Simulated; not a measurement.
Geometry relaxation, with input and output: C₃H₆O₃ (charge +1)

System: C₃H₆O₃, charge +1, multiplicity 2.
Method: HF/STO-3G, UHF.

The geometry was optimised with HF/STO-3G. Figures and captions count atoms from 1; the log counts them from 0 in places.

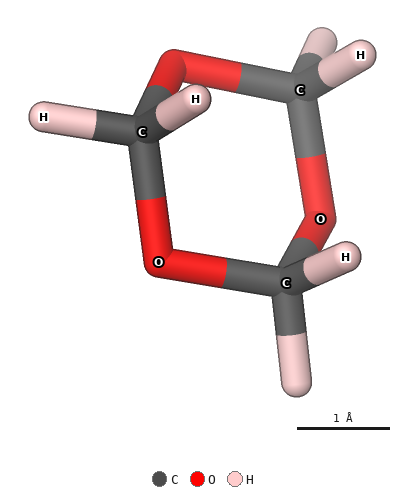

Figure 1. The starting structure (stick view, seen at a tilt).

The input:
```yaml
crystal:
  periodic: [false, false, false]
  atoms:
    - symbol: C
      position_ang: [1.279653, 0.040245, 0.362186]
    - symbol: O
      position_ang: [0.404668, 0.959721, 1.031435]
    - symbol: C
      position_ang: [-0.812972, 1.043916, 0.276947]
    - symbol: O
      position_ang: [-1.451411, -0.234717, 0.148769]
    - symbol: C
      position_ang: [-0.533792, -1.126882, -0.500083]
    - symbol: O
      position_ang: [0.690648, -1.262089, 0.235726]
    - symbol: H
      position_ang: [2.181495, -0.064704, 0.979174]
    - symbol: H
      position_ang: [1.565692, 0.432770, -0.631036]
    - symbol: H
      position_ang: [-0.619867, 1.480866, -0.720166]
    - symbol: H
      position_ang: [-1.497996, 1.700387, 0.829059]
    - symbol: H
      position_ang: [-0.328735, -0.786583, -1.531854]
    - symbol: H
      position_ang: [-1.007056, -2.116671, -0.536849]
basis:
  gaussian: {orbitals: STO-3G}
total_charge: 1
magnetization: {spin_polarized: true, initial_magnetization: 1}
hamiltonian: {xc: hf}
relax: {}
```

Machine: 1 thread of Intel Xeon (Sapphire Rapids), 32 GiB of memory available, shared host.

Launched with:
```bash
dft run molecule.yaml --threads 1 --pin off --max-ram 2610MiB --events-out events.jsonl --progress --plain --runs-dir runs
```

Output:
```
The last accepted step is kept in runs//last_step.txt (removed where the run ends without a failure and the disk answers)
Functional definition: HF
  name "HF"
  exchange = exact_x
  correlation = 0
576 factors; integrals over basis functions are off by at most 1.4e-5 eV
mean field evaluation 1: about -9163.4355 eV, gradient 2.6e1 eV
mean field evaluation 2: about -9163.7723 eV, gradient 2.6e1 eV
mean field evaluation 4: about -9168.5209 eV, gradient 1.9e0 eV
mean field evaluation 8: about -9168.5851 eV, gradient 1.1e-1 eV
mean field evaluation 16: about -9169.8221 eV, gradient 4.9e0 eV
mean field evaluation 32: about -9168.8712 eV, gradient 3.6e-1 eV
mean field evaluation 64: about -9169.2318 eV, gradient 9.1e-1 eV
mean field -9170.14912260 eV, -336.9967645053 hartree, gradient 2.0e-5 eV, S^2 0.761252; 2 other end points of the search recorded, 0 dependent functions left out
the calculation of the forces begins
reference -9170.14912260 eV, -336.9967645053 hartree; 24, 23 occupied and 12, 13 virtual orbitals, 576 factors
relax step   1: F+E_penalty+E_count = -9170.14912260 eV  Δ(F+E_penalty+E_count) = +0.000e0 eV  max|allowed force component| = 4.717e0 eV/Å  Δτ_max = 0.0000 Å  (208 SCF iters, accepted)
these checks for a lower state are left out or cut short: starts, cluster_reference, orbital_swaps, neighbouring_geometries, increment
576 factors; integrals over basis functions are off by at most 1.0e-5 eV
mean field evaluation 96: about -9170.6780 eV, gradient 2.1e-5 eV
mean field -9170.67804901 eV, -337.0162021924 hartree, gradient 2.1e-5 eV, S^2 0.761137; 1 other end points of the search recorded, 0 dependent functions left out
the calculation of the forces begins
reference -9170.67804901 eV, -337.0162021924 hartree; 24, 23 occupied and 12, 13 virtual orbitals, 576 factors
relax step   2: F+E_penalty+E_count = -9170.67804901 eV  Δ(F+E_penalty+E_count) = -5.289e-1 eV  max|allowed force component| = 2.011e0 eV/Å  Δτ_max = 0.0887 Å  (85 SCF iters, accepted)
these checks for a lower state are left out or cut short: starts, cluster_reference, orbital_swaps, neighbouring_geometries, increment
576 factors; integrals over basis functions are off by at most 1.2e-5 eV
mean field -9170.78990750 eV, -337.0203129158 hartree, gradient 1.6e-5 eV, S^2 0.763243; 1 other end points of the search recorded, 0 dependent functions left out
the calculation of the forces begins
reference -9170.78990750 eV, -337.0203129158 hartree; 24, 23 occupied and 12, 13 virtual orbitals, 576 factors
relax step   3: F+E_penalty+E_count = -9170.78990750 eV  Δ(F+E_penalty+E_count) = -1.119e-1 eV  max|allowed force component| = 3.216e-1 eV/Å  Δτ_max = 0.0792 Å  (84 SCF iters, accepted)
these checks for a lower state are left out or cut short: starts, cluster_reference, orbital_swaps, neighbouring_geometries, increment
576 factors; integrals over basis functions are off by at most 1.2e-5 eV
mean field -9170.79712949 eV, -337.0205783192 hartree, gradient 2.3e-5 eV, S^2 0.763644; 1 other end points of the search recorded, 0 dependent functions left out
the calculation of the forces begins
reference -9170.79712949 eV, -337.0205783192 hartree; 24, 23 occupied and 12, 13 virtual orbitals, 576 factors
relax step   4: F+E_penalty+E_count = -9170.79712949 eV  Δ(F+E_penalty+E_count) = -7.222e-3 eV  max|allowed force component| = 1.219e-1 eV/Å  Δτ_max = 0.0288 Å  (76 SCF iters, accepted)
these checks for a lower state are left out or cut short: starts, cluster_reference, orbital_swaps, neighbouring_geometries, increment
576 factors; integrals over basis functions are off by at most 1.2e-5 eV
mean field -9170.79826502 eV, -337.0206200493 hartree, gradient 1.1e-5 eV, S^2 0.763418; 1 other end points of the search recorded, 0 dependent functions left out
the calculation of the forces begins
reference -9170.79826502 eV, -337.0206200493 hartree; 24, 23 occupied and 12, 13 virtual orbitals, 576 factors
relax step   5: F+E_penalty+E_count = -9170.79826502 eV  Δ(F+E_penalty+E_count) = -1.136e-3 eV  max|allowed force component| = 5.112e-2 eV/Å  Δτ_max = 0.0116 Å  (71 SCF iters, accepted)
these checks for a lower state are left out or cut short: starts, cluster_reference, orbital_swaps, neighbouring_geometries, increment
576 factors; integrals over basis functions are off by at most 1.3e-5 eV
mean field evaluation 128: about -9170.4479 eV, gradient 4.4e-3 eV
mean field -9170.79875117 eV, -337.0206379150 hartree, gradient 1.2e-5 eV, S^2 0.763246; 1 other end points of the search recorded, 0 dependent functions left out
the calculation of the forces begins
reference -9170.79875117 eV, -337.0206379150 hartree; 24, 23 occupied and 12, 13 virtual orbitals, 576 factors
relax step   6: F+E_penalty+E_count = -9170.79875117 eV  Δ(F+E_penalty+E_count) = -4.861e-4 eV  max|allowed force component| = 1.390e-2 eV/Å  Δτ_max = 0.0158 Å  (77 SCF iters, accepted)
these checks for a lower state are left out or cut short: starts, cluster_reference, orbital_swaps, neighbouring_geometries, increment
576 factors; integrals over basis functions are off by at most 1.3e-5 eV
mean field -9170.79878308 eV, -337.0206390875 hartree, gradient 1.3e-5 eV, S^2 0.763229; 1 other end points of the search recorded, 0 dependent functions left out
the calculation of the forces begins
reference -9170.79878308 eV, -337.0206390875 hartree; 24, 23 occupied and 12, 13 virtual orbitals, 576 factors
relax step   7: F+E_penalty+E_count = -9170.79878308 eV  Δ(F+E_penalty+E_count) = -3.191e-5 eV  max|allowed force component| = 4.123e-3 eV/Å  Δτ_max = 0.0054 Å  (65 SCF iters, accepted)
576 factors; integrals over basis functions are off by at most 1.3e-5 eV
mean field evaluation 160: about -9170.7988 eV, gradient 1.4e-5 eV
mean field evaluation 192: about -9170.6899 eV, gradient 9.5e-1 eV
```

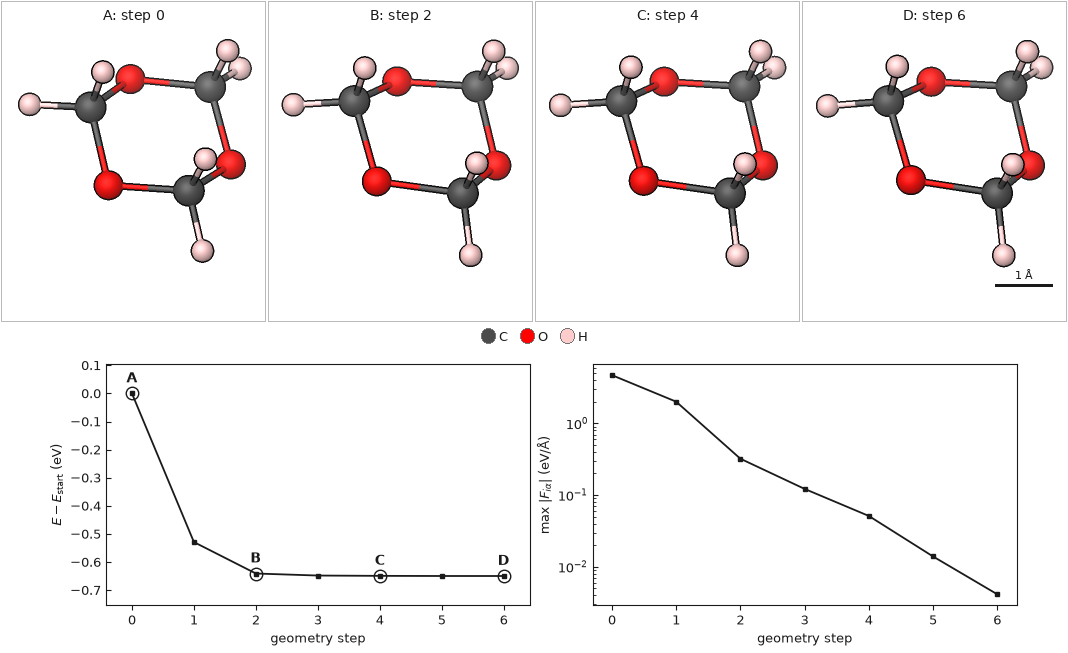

Figure 2. Frames of the relaxation (ball-and-stick view, seen at a tilt) above the curves, on which the letters mark them (the first geometry is step 0 here and step 1 in the log).

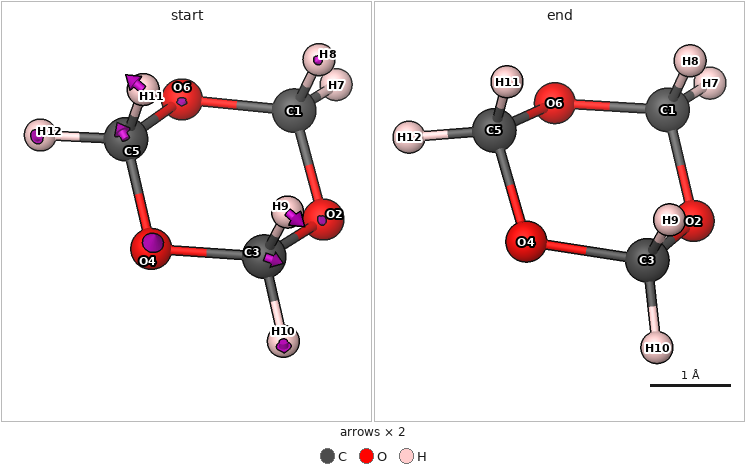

Figure 3. Before (left) and after (right) the relaxation, at one scale (ball-and-stick view, seen at a tilt). The pink arrows give the displacements, magnified 2 times. O4 moves most after the best rigid fit: 0.21 Å. By element the largest moves are O 0.21 Å, H 0.15 Å, C 0.14 Å. Among the contacts that change: C3–O4 1.435 → 1.536 Å, C5–O6 1.435 → 1.400 Å, C1–O2 1.435 → 1.444 Å. Among the angles that change: O4–C3–H9 110.4° → 101.2°, O2–C3–H9 110.4° → 116.7°, C3–O4–C5 108.1° → 113.7°. Over 6 geometry steps the energy falls by 0.650 eV. The largest force component goes from 4.7 to 0.0041 eV/Å. (Atoms are counted from 1 in the order of the input.)

```
mean field -9170.79878308 eV, -337.0206390875 hartree, gradient 1.4e-5 eV, S^2 0.763229; 2 other end points of the search recorded, 0 dependent functions left out
the calculation of the forces begins
reference -9170.79878308 eV, -337.0206390875 hartree; 24, 23 occupied and 12, 13 virtual orbitals, 576 factors
Total energy: -9170.79878308 eV, -337.0206390875 hartree
Atom 0 at     1.283816     0.045847     0.347825 Å, force     0.000371    -0.000173     0.000629 eV/Å
Atom 1 at     0.387611     0.921470     1.065441 Å, force     0.003590    -0.001800     0.000977 eV/Å
Atom 2 at    -0.775270     1.164896     0.324552 Å, force    -0.000220     0.000333    -0.003200 eV/Å
Atom 3 at    -1.449057    -0.163431    -0.049525 Å, force    -0.004123    -0.000849     0.000867 eV/Å
Atom 4 at    -0.466139    -1.238542    -0.535718 Å, force    -0.000408     0.001703    -0.002711 eV/Å
Atom 5 at     0.668019    -1.258657     0.285103 Å, force     0.003166     0.001538     0.002174 eV/Å
Atom 6 at     2.194066    -0.054736     0.955923 Å, force    -0.000125    -0.000026     0.000031 eV/Å
Atom 7 at     1.527037     0.436296    -0.655619 Å, force    -0.000472    -0.000155     0.000264 eV/Å
Atom 8 at    -0.641565     1.626370    -0.673784 Å, force     0.000034     0.000390     0.000397 eV/Å
Atom 9 at    -1.523048     1.704681     0.930600 Å, force    -0.000898    -0.000878     0.000014 eV/Å
Atom 10 at    -0.312894    -0.928973    -1.588425 Å, force     0.000154    -0.000528     0.000070 eV/Å
Atom 11 at    -1.022248    -2.188962    -0.463064 Å, force    -0.001069     0.000448     0.000490 eV/Å
Dipole moment:    -0.433140     0.166697    -0.621367 e Å
```

Trajectory as extended XYZ (Å, eV, eV/Å), 7 frames, from step=1 to step=7:
```
12
Properties=species:S:1:pos:R:3:forces:R:3 step=1 energy=-9170.14912
C     1.2797    0.0402    0.3622    1.3105   0.3374  -0.4748
O     0.4047    0.9597    1.0314   -0.9702  -0.7027  -0.0640
C    -0.8130    1.0439    0.2769    1.6929   4.7171   1.5805
O    -1.4514   -0.2347    0.1488   -2.0187  -0.3342   0.2080
C    -0.5338   -1.1269   -0.5001    2.8296  -4.1322  -1.5865
O     0.6906   -1.2621    0.2357   -1.1048   0.3476   0.3127
H     2.1815   -0.0647    0.9792    0.0041  -0.0490   0.1393
H     1.5657    0.4328   -0.6310   -0.0317  -0.0175   0.0375
H    -0.6199    1.4809   -0.7202   -0.4817  -0.6290  -0.3667
H    -1.4980    1.7004    0.8291   -0.2999  -0.0351   0.0829
H    -0.3287   -0.7866   -1.5319   -0.6377   0.5915   0.0693
H    -1.0071   -2.1167   -0.5368   -0.2923  -0.0938   0.0617
12
Properties=species:S:1:pos:R:3:forces:R:3 step=2 energy=-9170.67805
C     1.2971    0.0451    0.3548   -0.0804   0.0549  -0.1840
O     0.4013    0.9404    1.0491   -0.7820   0.1132  -0.2429
C    -0.8052    1.1282    0.3035    1.7734   1.0499   0.6593
O    -1.4301   -0.2070    0.0790   -1.5256  -0.2134   0.0467
C    -0.5052   -1.2047   -0.5315    2.0109  -0.7978  -0.0024
O     0.6844   -1.2596    0.2615   -0.7536  -0.1077  -0.3217
H     2.1900   -0.0664    0.9871   -0.0134  -0.0013  -0.0009
H     1.5762    0.4368   -0.6389   -0.0202   0.0004  -0.0087
H    -0.6526    1.5314   -0.7162   -0.1841  -0.0886  -0.0646
H    -1.5206    1.7378    0.8802   -0.0961  -0.1494   0.0245
H    -0.3486   -0.8341   -1.5629   -0.2037   0.0653  -0.0098
H    -1.0165   -2.1817   -0.5226   -0.1251   0.0744   0.1046
12
Properties=species:S:1:pos:R:3:forces:R:3 step=3 energy=-9170.78991
C     1.2823    0.0461    0.3466    0.1327  -0.0798   0.2702
O     0.3900    0.9272    1.0671   -0.1623   0.0154  -0.3216
C    -0.7770    1.1648    0.3183    0.1380  -0.0905   0.2736
O    -1.4451   -0.1825    0.0052   -0.1598   0.0235  -0.1234
C    -0.4683   -1.2349   -0.5406    0.1360  -0.0724   0.2803
O     0.6718   -1.2634    0.2830   -0.1805   0.1536  -0.2725
H     2.1843   -0.0601    0.9673    0.0212   0.0302  -0.0767
H     1.5375    0.4370   -0.6537   -0.0388  -0.0101   0.0142
H    -0.6445    1.5899   -0.6966   -0.0002   0.0125   0.0547
H    -1.5195    1.7249    0.9166    0.0629  -0.0426  -0.0929
H    -0.3258   -0.8881   -1.5836    0.0070  -0.0436   0.0345
H    -1.0154   -2.1945   -0.4862    0.0439   0.1038  -0.0405
12
Properties=species:S:1:pos:R:3:forces:R:3 step=4 energy=-9170.79713
C     1.2866    0.0454    0.3500   -0.1101  -0.0012  -0.0362
O     0.3876    0.9231    1.0629    0.0121   0.0189   0.0209
C    -0.7761    1.1641    0.3224   -0.0204  -0.1219  -0.0026
O    -1.4569   -0.1751   -0.0199    0.1164   0.0353  -0.0566
C    -0.4672   -1.2368   -0.5369   -0.0472   0.0882   0.0726
O     0.6681   -1.2583    0.2821    0.0176  -0.0245   0.0054
H     2.1942   -0.0569    0.9621   -0.0067  -0.0008  -0.0002
H     1.5323    0.4358   -0.6524    0.0212   0.0069  -0.0116
H    -0.6437    1.6044   -0.6853   -0.0022  -0.0008  -0.0012
H    -1.5185    1.7196    0.9214    0.0129  -0.0158  -0.0004
H    -0.3208   -0.9058   -1.5838   -0.0025   0.0008  -0.0006
H    -1.0152   -2.1933   -0.4791    0.0089   0.0149   0.0106
12
Properties=species:S:1:pos:R:3:forces:R:3 step=5 energy=-9170.79826
C     1.2844    0.0456    0.3486   -0.0139  -0.0009  -0.0026
O     0.3872    0.9223    1.0638    0.0284   0.0095   0.0232
C    -0.7753    1.1636    0.3234   -0.0343  -0.0511  -0.0204
O    -1.4534   -0.1709   -0.0302    0.0391   0.0144  -0.0261
C    -0.4666   -1.2368   -0.5358   -0.0464   0.0432   0.0134
O     0.6677   -1.2583    0.2833    0.0316  -0.0152   0.0143
H     2.1927   -0.0562    0.9595    0.0013   0.0007  -0.0015
H     1.5305    0.4362   -0.6540    0.0013   0.0011  -0.0027
H    -0.6423    1.6102   -0.6816   -0.0011   0.0081  -0.0011
H    -1.5195    1.7138    0.9242   -0.0034  -0.0012   0.0051
H    -0.3179   -0.9122   -1.5844    0.0006  -0.0056  -0.0061
H    -1.0172   -2.1910   -0.4734   -0.0032  -0.0030   0.0045
12
Properties=species:S:1:pos:R:3:forces:R:3 step=6 energy=-9170.79875
C     1.2839    0.0458    0.3480    0.0139   0.0011   0.0018
O     0.3877    0.9216    1.0651    0.0031   0.0027   0.0017
C    -0.7752    1.1640    0.3241   -0.0108   0.0041  -0.0033
O    -1.4502   -0.1653   -0.0446    0.0040   0.0023  -0.0051
C    -0.4663   -1.2376   -0.5355   -0.0099  -0.0035  -0.0060
O     0.6681   -1.2585    0.2847    0.0038  -0.0024  -0.0001
H     2.1936   -0.0551    0.9568    0.0016   0.0004  -0.0004
H     1.5282    0.4363   -0.6553   -0.0035  -0.0014   0.0026
H    -0.6418    1.6220   -0.6759    0.0010   0.0001   0.0024
H    -1.5221    1.7064    0.9287   -0.0026   0.0022   0.0034
H    -0.3143   -0.9244   -1.5873    0.0012  -0.0014   0.0019
H    -1.0211   -2.1889   -0.4655   -0.0018  -0.0043   0.0010
12
Properties=species:S:1:pos:R:3:forces:R:3 step=7 energy=-9170.79878
C     1.2838    0.0458    0.3478    0.0004  -0.0002   0.0006
O     0.3876    0.9215    1.0654    0.0036  -0.0018   0.0010
C    -0.7753    1.1649    0.3246   -0.0002   0.0003  -0.0032
O    -1.4491   -0.1634   -0.0495   -0.0041  -0.0008   0.0009
C    -0.4661   -1.2385   -0.5357   -0.0004   0.0017  -0.0027
O     0.6680   -1.2587    0.2851    0.0032   0.0015   0.0022
H     2.1941   -0.0547    0.9559   -0.0001   0.0000   0.0000
H     1.5270    0.4363   -0.6556   -0.0005  -0.0002   0.0003
H    -0.6416    1.6264   -0.6738    0.0000   0.0004   0.0004
H    -1.5230    1.7047    0.9306   -0.0009  -0.0009   0.0000
H    -0.3129   -0.9290   -1.5884    0.0002  -0.0005   0.0001
H    -1.0222   -2.1890   -0.4631   -0.0011   0.0004   0.0005
```

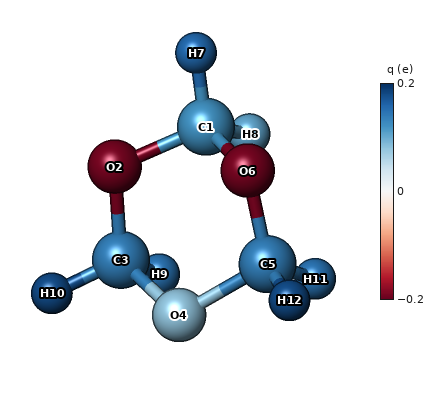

Figure 4. Mulliken charges, as the colour of each atom (ball-and-stick view, seen at a tilt; atoms are numbered from 1 in the order of the input). By element: C +0.12 to +0.14, O −0.19 to +0.08 and H +0.10 to +0.18 e.

Key numbers:

| quantity | value |
| --- | --- |
| outcome | converged |
| total energy | −337.020639 hartree |
| basis functions | 36 |
| largest force | 0.004 eV/Å |
| ⟨S²⟩ | 0.763 |
| SCF solution under orbital rotations | stable |
| wall time | 10 s |
| peak memory | 0.11 GiB |
